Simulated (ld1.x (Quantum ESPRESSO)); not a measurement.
# Bromine: generating and testing a PAW potential

Do these settings give a usable potential? It is generated, then checked for transferability, scattering, ghosts and hardness.

Program: ld1.x (Quantum ESPRESSO) 7.5. Reference atom: PBE, scalar-relativistic, spherical and spin-unpolarised. All values are calculated.

### 1 Starting point

The settings as typed:

| Item | Value |
| --- | --- |
| element | bromine (Br, Z = 35) |
| type | PAW |
| frozen core | [Ar] |
| valence charge | 17 |
| reference configuration | 3d10 4s2 4p4 (charge +1) |
| partial waves | 4s (bound): rcut 1.10, rcutus 1.35 bohr; 4s channel at 0.55 Ry: rcut 1.10, rcutus 1.35 bohr; 4p (bound): rcut 1.50, rcutus 1.75 bohr; 4p channel at 0.2 Ry: rcut 1.50, rcutus 1.75 bohr; 3d (bound): rcut 0.90, rcutus 1.15 bohr; 3d channel at -4.15 Ry: rcut 0.90, rcutus 1.15 bohr |
| local potential | all-electron potential smoothed inside 1.40 bohr (lloc = -2) |
| core correction | Bessel-smoothed model core inside 1.10 bohr |
| augmentation charge | BESSEL, radius 1.00 bohr |

### 2 Generating the potential

File Br.in:

```
 &input
   title='Br', zed=35., rel=1, dft='PBE', iswitch=3,
   config='[Ar] 3d10 4s2 4p4',
   nld=3, rlderiv=1.90, eminld=-8.0, emaxld=5.0, deld=0.04
 /
 &inputp
   pseudotype=3, lpaw=.true., tm=.true., lloc=-2, rcloc=1.40,
   nlcc=.true., new_core_ps=.true., rcore=1.10,
   which_augfun='BESSEL', rmatch_augfun=1.00,
   file_pseudopw='Br.UPF', file_wfcaegen='ae.wfc', file_wfcncgen='nc.wfc', file_beta='beta', file_chi='chi', file_wfcusgen='us.wfc'
 /
6
4S  1  0   2.00   0.00  1.10  1.35  0.0
4S  1  0   0.00   0.55  1.10  1.35  0.0
4P  2  1   4.00   0.00  1.50  1.75  0.0
4P  2  1   0.00   0.20  1.50  1.75  0.0
3D  3  2  10.00   0.00  0.90  1.15  0.0
3D  3  2   0.00  -4.15  0.90  1.15  0.0
 &test
   configts(1)='3d10 4s2 4p4'
 /
```

Launch:

```
ld1.x < Br.in > Br.out
```

The output, Br.out (without the banner and most projector matrices):

```text
     Program LD1 v.7.5
     --------------------------- All-electron run ----------------------------

     Br
     scalar relativistic calculation

     atomic number is 35.00
     dft =PBE   lsd =0 sic =0 latt =0  beta=0.20 tr2=1.0E-14
     Exchange-correlation= PBE
                           (   1   4   3   4   0   0   0)
     mesh =1213 r(mesh) =  98.95369 a.u. xmin = -7.00 dx = 0.01250
     1 Ry =  13.60569312 eV, c = 137.03599908

     n l     nl                  e(Ry)          e(Ha)          e(eV)
     1 0     1S 1( 2.00)      -979.7002      -489.8501    -13329.5007
     2 0     2S 1( 2.00)      -128.2097       -64.1049     -1744.3819
     2 1     2P 1( 6.00)      -113.1770       -56.5885     -1539.8512
     3 0     3S 1( 2.00)       -18.3226        -9.1613      -249.2912
     3 1     3P 1( 6.00)       -13.5756        -6.7878      -184.7061
     3 2     3D 1(10.00)        -5.7268        -2.8634       -77.9172
     4 0     4S 1( 2.00)        -2.2340        -1.1170       -30.3949
     4 1     4P 1( 4.00)        -1.2841        -0.6420       -17.4705

     final scf error:  7.6E-15 reached in  36 iterations

     Etot =   -5211.906836 Ry,   -2605.953418 Ha,  -70911.604995 eV

     Ekin =    5324.744794 Ry,    2662.372397 Ha,   72446.843628 eV
     Encl =  -12540.516438 Ry,   -6270.258219 Ha, -170622.418263 eV
     Eh   =    2187.388516 Ry,    1093.694258 Ha,   29760.936891 eV
     Exc  =    -183.523708 Ry,     -91.761854 Ha,   -2496.967251 eV

     normalization and overlap integrals

     s(1S/1S) =  1.000000  <r> =   0.0427  <r2> =    0.0025  r(max) =   0.0279
     s(2S/2S) =  1.000000  <r> =   0.1895  <r2> =    0.0424  r(max) =   0.1584
     s(2P/2P) =  1.000000  <r> =   0.1654  <r2> =    0.0335  r(max) =   0.1280
     s(3S/3S) =  1.000000  <r> =   0.5514  <r2> =    0.3497  r(max) =   0.4817
     s(3P/3P) =  1.000000  <r> =   0.5640  <r2> =    0.3727  r(max) =   0.4817
     s(3D/3D) =  1.000000  <r> =   0.5899  <r2> =    0.4315  r(max) =   0.4305
     s(4S/4S) =  1.000000  <r> =   1.6337  <r2> =    3.0460  r(max) =   1.4115
     s(4P/4P) =  1.000000  <r> =   1.9618  <r2> =    4.4581  r(max) =   1.6196

     ------------------------ End of All-electron run ------------------------

     --------------------- Generating PAW atomic setup --------------------

      Generating local potential from pseudized AE potential:
      Matching radius rcloc =   1.4000
      Enforcing V''(0)=0 (lloc=-2)

      Local pseudo, rcloc= 1.411 Estimated cut-off energy=    15.27 Ry

      Computing core charge for nlcc:

       r > 1.11 : true rho core
      Core charge pseudized with two Bessel functions
      Integrated core pseudo-charge :   4.62
      Wfc-us  4S rcutus= 1.343  Estimated cut-off energy=    24.15 Ry
      Wfc-us  4S rcutus= 1.343  Estimated cut-off energy=    28.28 Ry
      Wfc-us  4P rcutus= 1.768  Estimated cut-off energy=    24.37 Ry
      Wfc-us  4P rcutus= 1.768  Estimated cut-off energy=    27.73 Ry
      Wfc-us  3D rcutus= 1.156  Estimated cut-off energy=    90.39 Ry
      Wfc-us  3D rcutus= 1.156  Estimated cut-off energy=   144.38 Ry

     Required augmentation: BESSEL   radius:    1.000000
     Suggested rho cutoff for augmentation:  97.88 Ry

     Estimated PAW energy = -449.834534 Ryd

     The PAW screened D coefficients
     1.25432     1.26997     0.00000     0.00000     0.00000     0.00000
     1.26997     1.28292     0.00000     0.00000     0.00000     0.00000
     0.00000     0.00000     0.85671     0.71869     0.00000     0.00000
     0.00000     0.00000     0.71869     0.60836     0.00000     0.00000
     0.00000     0.00000     0.00000     0.00000    -8.48142    -5.10928
     0.00000     0.00000     0.00000     0.00000    -5.10928    -3.99560

     The PAW descreened D coefficients (US)
     0.35495     0.33684     0.00000     0.00000     0.00000     0.00000
     0.33684     0.31963     0.00000     0.00000     0.00000     0.00000
     0.00000     0.00000    -0.92700    -0.79428     0.00000     0.00000
     0.00000     0.00000    -0.79428    -0.67902     0.00000     0.00000
     0.00000     0.00000     0.00000     0.00000    -4.83770    -3.80946
     0.00000     0.00000     0.00000     0.00000    -3.80946    -3.75324

     ------------------- End of pseudopotential generation -------------------

     [... the all-electron block is printed once more ...]


     Computing logarithmic derivative in   1.89349
     Computing logarithmic derivative in   1.89349
     Computing the partial wave expansion
     R is outside the sphere for l=    0 j= 0.00
     R is outside the sphere for l=    0 j= 0.00
     R is outside the sphere for l=    1 j= 0.00
     R is outside the sphere for l=    1 j= 0.00
     R is outside the sphere for l=    2 j= 0.00
     R is outside the sphere for l=    2 j= 0.00

     ---------------------- Testing the pseudopotential ----------------------

     Br
     scalar relativistic calculation

     atomic number is 35.00   valence charge is 17.00
     dft = SLA  PW   PBX  PBC   lsd =0 sic =0 latt =0  beta=0.20 tr2=1.0E-14
     mesh =1213 r(mesh) =  98.95369 xmin = -7.00 dx = 0.01250

     n l     nl             e AE (Ry)        e PS (Ry)    De AE-PS (Ry)
     3 2     3D   1(10.00)       -5.72681       -5.72681        0.00001
     1 0     4S   1( 2.00)       -2.23398       -2.23400        0.00002
     2 1     4P   1( 4.00)       -1.28406       -1.28407        0.00001

     eps = 4.1E-16  iter =  4

     Etot =   -5211.906836 Ry,   -2605.953418 Ha,  -70911.604995 eV
     Etotps =  -449.834586 Ry,    -224.917293 Ha,   -6120.311337 eV

     Ekin =     472.737231 Ry,     236.368616 Ha,    6431.917697 eV
     Encl =    -988.688190 Ry,    -494.344095 Ha,  -13451.788105 eV
     Ehrt =     249.640073 Ry,     124.820036 Ha,    3396.526221 eV
     Ecxc =    -183.523700 Ry,     -91.761850 Ha,   -2496.967150 eV
     (Ecc =      -8.708229 Ry,      -4.354115 Ha,    -118.481495 eV)

     ---------------------- End of pseudopotential test ----------------------
```

Run time: 1.9 s. Hardware: 1 thread of Neoverse-V2, shared host. (Generation and the later configuration tests together.)

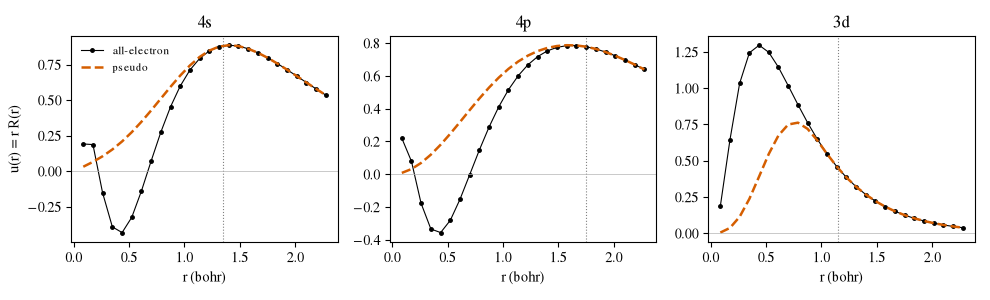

All-electron and pseudo partial waves (4s, 4p, 3d), with the matching radii dotted. The curves join 26 sampled radii, too few to resolve the innermost nodes.

### 3 Transferability test

File Br.test.in:

```
 &input
   title='Br', zed=35., rel=1, dft='PBE', iswitch=2,
   config='[Ar] 3d10 4s2 4p4'
 /
 &test
   file_pseudo='Br.UPF', nconf=8,
   configts(1)='3d10 4s2 4p4',
   configts(2)='3d10 4s2 4p5',
   configts(3)='3d10 4s2 4p3',
   configts(4)='3d10 4s2 4p2',
   configts(5)='3d10 4s1 4p6',
   configts(6)='3d10 4s2 4p1',
   configts(7)='3d10 4s2 4p4.5',
   configts(8)='3d9 4s2 4p5'
 /
```

Launch:

```
ld1.x < Br.test.in > Br.test.out
```

Br.test.out, the pseudopotential blocks:

```text
     ---------------------- Testing the pseudopotential ----------------------

     Br
     scalar relativistic calculation

     atomic number is 35.00   valence charge is 17.00
     dft =SLA  PW   PBX  PBC   lsd =0 sic =0 latt =0  beta=0.20 tr2=1.0E-14
     mesh =1213 r(mesh) =  98.95369 xmin = -7.00 dx = 0.01250

     n l     nl             e AE (Ry)        e PS (Ry)    De AE-PS (Ry)
     3 2     3D   1(10.00)       -5.72681       -5.72681        0.00001
     1 0     4S   1( 2.00)       -2.23398       -2.23400        0.00002
     2 1     4P   1( 4.00)       -1.28406       -1.28407        0.00001

     eps = 4.3E-16  iter =  4

     Etot =   -5211.906836 Ry,   -2605.953418 Ha,  -70911.604995 eV
     Etotps =  -449.834586 Ry,    -224.917293 Ha,   -6120.311337 eV

     Ekin =     472.737231 Ry,     236.368616 Ha,    6431.917697 eV
     Encl =    -988.688190 Ry,    -494.344095 Ha,  -13451.788106 eV
     Ehrt =     249.640073 Ry,     124.820036 Ha,    3396.526221 eV
     Ecxc =    -183.523700 Ry,     -91.761850 Ha,   -2496.967150 eV
     (Ecc =      -8.708229 Ry,      -4.354115 Ha,    -118.481495 eV)

     ---------------------- End of pseudopotential test ----------------------

     ---------------------- Testing the pseudopotential ----------------------

     Br
     [...]
     n l     nl             e AE (Ry)        e PS (Ry)    De AE-PS (Ry)
     3 2     3D   1(10.00)       -4.90371       -4.90258       -0.00113
     1 0     4S   1( 2.00)       -1.47984       -1.47984       -0.00000
     2 1     4P   1( 5.00)       -0.57767       -0.57768        0.00001

     eps = 5.7E-15  iter = 15

     Etot =   -5212.829535 Ry,   -2606.414768 Ha,  -70924.158959 eV
     Etotps =  -450.757458 Ry,    -225.378729 Ha,   -6132.867644 eV
     dEtot_ae =      -0.922699 Ry
     dEtot_ps =      -0.922872 Ry,   Delta E=       0.000172 Ry

     [...]
     ---------------------- End of pseudopotential test ----------------------

     ---------------------- Testing the pseudopotential ----------------------

     Br
     [...]
     n l     nl             e AE (Ry)        e PS (Ry)    De AE-PS (Ry)
     3 2     3D   1(10.00)       -6.67274       -6.67501        0.00227
     1 0     4S   1( 2.00)       -3.07502       -3.07514        0.00012
     2 1     4P   1( 3.00)       -2.07453       -2.07459        0.00006

     eps = 3.2E-15  iter =  9

     Etot =   -5210.233974 Ry,   -2605.116987 Ha,  -70888.844544 eV
     Etotps =  -448.161418 Ry,    -224.080709 Ha,   -6097.546727 eV
     dEtot_ae =       1.672862 Ry
     dEtot_ps =       1.673168 Ry,   Delta E=      -0.000306 Ry

     [...]
     ---------------------- End of pseudopotential test ----------------------

     ---------------------- Testing the pseudopotential ----------------------

     Br
     [...]
     n l     nl             e AE (Ry)        e PS (Ry)    De AE-PS (Ry)
     3 2     3D   1(10.00)       -7.72172       -7.72776        0.00604  !
     1 0     4S   1( 2.00)       -3.98388       -3.98430        0.00042
     2 1     4P   1( 2.00)       -2.93163       -2.93191        0.00028

     eps = 3.2E-15  iter = 10

     Etot =   -5207.736308 Ry,   -2603.868154 Ha,  -70854.862071 eV
     Etotps =  -445.663185 Ry,    -222.831592 Ha,   -6063.556525 eV
     dEtot_ae =       4.170528 Ry
     dEtot_ps =       4.171402 Ry,   Delta E=      -0.000874 Ry

     [...]
     ---------------------- End of pseudopotential test ----------------------

     ---------------------- Testing the pseudopotential ----------------------

     Br
     [...]
     n l     nl             e AE (Ry)        e PS (Ry)    De AE-PS (Ry)
     3 2     3D   1(10.00)       -5.01740       -5.01539       -0.00201
     1 0     4S   1( 1.00)       -1.53798       -1.53796       -0.00002
     2 1     4P   1( 6.00)       -0.62168       -0.62170        0.00003

     eps = 6.8E-15  iter = 12

     Etot =   -5211.920279 Ry,   -2605.960139 Ha,  -70911.787892 eV
     Etotps =  -449.848154 Ry,    -224.924077 Ha,   -6120.495929 eV
     dEtot_ae =      -0.013443 Ry
     dEtot_ps =      -0.013567 Ry,   Delta E=       0.000125 Ry

     [...]
     ---------------------- End of pseudopotential test ----------------------
```

3 tests gave no usable energy difference (3d10 4s2 4p1; 3d10 4s2 4p4.5; 3d9 4s2 4p5); the test run stopped with "negative rho".

The tests as a table, with energies relative to 3d10 4s2 4p4. The frozen-core shift comes from a second all-electron run, not shown, with the core orbitals held at their reference shape; it is that run's ΔE less the relaxed one.

| valence configuration | charge | ΔE all-electron (eV) | error AE − PS (meV) | frozen-core shift (meV) |
| --- | --- | --- | --- | --- |
| 3d10 4s2 4p5 | 0 | -12.554 | +2.3 | -1.2 |
| 3d10 4s2 4p3 | +2 | 22.760 | -4.2 | +2.8 |
| 3d10 4s2 4p2 | +3 | 56.743 | -12 | +9.2 |
| 3d10 4s1 4p6 | 0 | -0.183 | +1.7 | -0.8 |

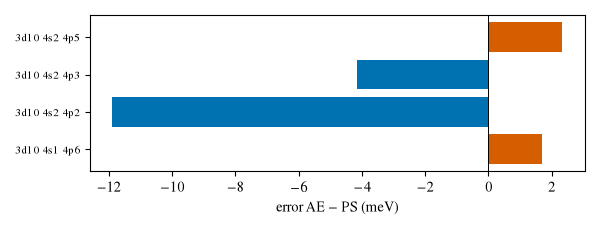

Error of the potential in each test configuration.

### 4 Logarithmic derivatives

Taken from the files of the generation run. The phase is arctan(r·u′/u) with u = r·R, unwrapped, with energies in Ry. A pole is an energy at which the radial function vanishes at the test radius. The pseudo phase is shifted by a multiple of π to meet the all-electron one at the reference energy. Levels narrower than the energy grid can be missing from the poles. The last column is the largest difference on the grid between −1 and +1 Ry.

```tsv
channel	radius (bohr)	reference (Ry)	poles AE	poles PS	window around the reference with phases within 0.05 rad (Ry)	largest difference near zero (rad)
s	1.89	-2.23	0.10	0.10	the whole range	0.000
p	1.89	-1.28	1.86	1.86	the whole range	0.000
d	1.89	-5.73	-5.68, 4.82	-5.68, 4.92	the whole range	0.010
```

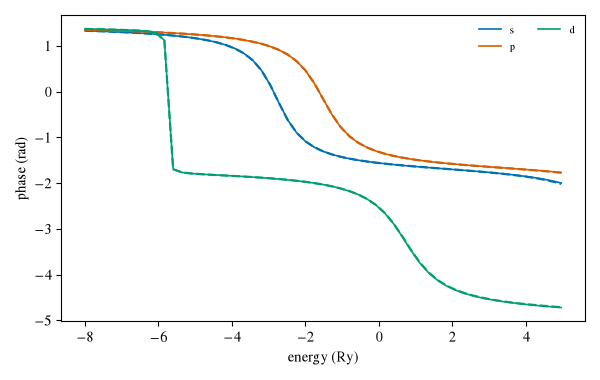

Phases by channel: all-electron solid, pseudo dashed.

### 5 Cutoff and ghost test in a Bessel basis

A separate test, outside the generator: the pseudo-atom's Hamiltonian at the reference potential is diagonalised in spherical Bessel functions j_l(qr) that vanish at 20 bohr, with q² up to the cutoff.

All-electron valence levels (Ry): 4s -2.2340, 4p -1.2841, 3d -5.7268. The lowest levels of each channel (Ry) by cutoff; the last column sums, over occupied levels, occupation times the distance from the level at 400 Ry. A positive value at high cutoff is not a bound level.

| cutoff (Ry) | s #1 | p #1 | d #1 | f #1 | Σ f·Δε (mRy) |
| --- | --- | --- | --- | --- | --- |
| 8 | -2.1264 | -1.2483 | -0.6592 | -0.0480 | 51035.4 |
| 21 | -2.2313 | -1.2835 | -3.9474 | -0.0480 | 17802.1 |
| 45 | -2.2338 | -1.2840 | -5.5690 | -0.0480 | 1578.9 |
| 70 | -2.2339 | -1.2841 | -5.7195 | -0.0480 | 74.0 |
| 120 | -2.2340 | -1.2841 | -5.7263 | -0.0480 | 5.7 |
| 180 | -2.2340 | -1.2841 | -5.7267 | -0.0480 | 0.9 |
| 230 | -2.2340 | -1.2841 | -5.7268 | -0.0480 | 0.2 |
| 400 | -2.2340 | -1.2841 | -5.7268 | -0.0480 | 0.0 |

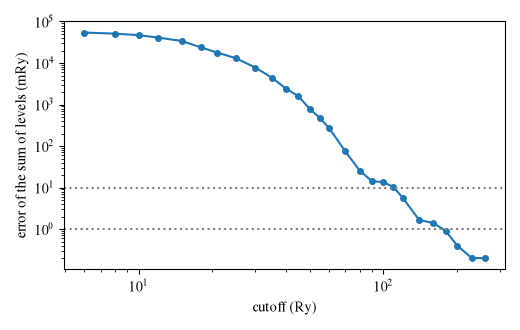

Occupation-weighted error of the valence levels against the cutoff; the dotted lines mark 10 and 1 mRy.

The sum stays within 10 mRy from 120 Ry and within 1 mRy from 180 Ry. The sum leaves out empty levels, which can need more. Ghost test: no level below the all-electron spectrum of its channel (s, p, d, f tested).

### 6 What came out

```
                                                quantity                                         value
               cutoffs for 10 and 1 mRy, occupied levels                             120 Ry and 180 Ry
                                            bound ghosts                                    none found
                            largest test error (AE − PS)  -12 meV, for 3d10 4s2 4p2 (3 tests unsolved)
largest phase difference near zero energy, channels read                                     0.010 rad
         lowest eigenvalue of the overlap (Bessel basis)                                     0.370 (d)
```

**Reading.** By total energies transferability is good where solved: the largest error is 12 meV on 56.7 eV, for 3d10 4s2 4p2. Freezing the core accounts for most of it. The test run broke off, so later configurations gave nothing; the verdict rests on few tests. By its cutoff, 120 Ry for the looser tolerance, it is hard. The slowest occupied level is 3d: taken alone it needs 120 Ry to come within 1 mRy, against 30 Ry for 4s. It is free of bound ghosts as far as tested. Near zero energy the phases of the channels with partial waves agree within 0.010 rad. All of this concerns the isolated atom, not yet a solid.
